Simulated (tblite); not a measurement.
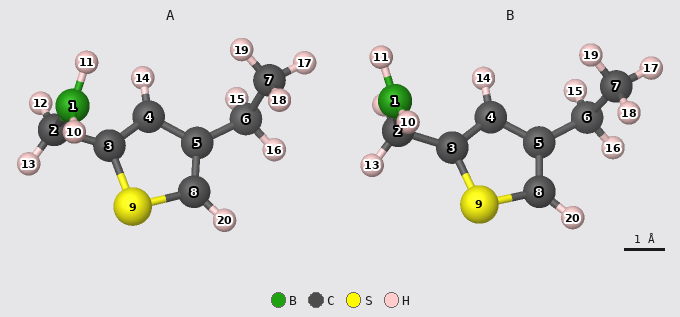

Two geometries of C7H11BS, drawn at one scale. One is the start of a relaxation, the other its converged end. A ball-and-stick model, seen at a tilt.

Method: tblite, GFN2-xTB geometry optimisation, gas phase. 

Which of the two is the end point?

Answer. Structure A is the relaxed one. The atom that moves furthest after the best rigid fit is H11 (1.18 Å). Largest moves by element: H 1.18 Å, B 0.48 Å, C 0.23 Å, S 0.18 Å. Some distances before and after: B1–C3 2.532 → 2.128 Å, C3–S9 1.685 → 1.739 Å, C8–S9 1.681 → 1.720 Å, C2–H12 1.120 → 1.087 Å. Among the angles between lasting bonds that change: B1–C2–C3 111.4° → 87.9°, B1–C2–H12 109.6° → 117.7°, S9–C8–H20 125.6° → 119.3°. Groups turn about B1–C2 by about 30°. Over 98 geometry steps the energy falls by 27.7 kJ/mol. Cost: 1.3 s on 1 thread of Arm Neoverse N1, with other jobs on the host.
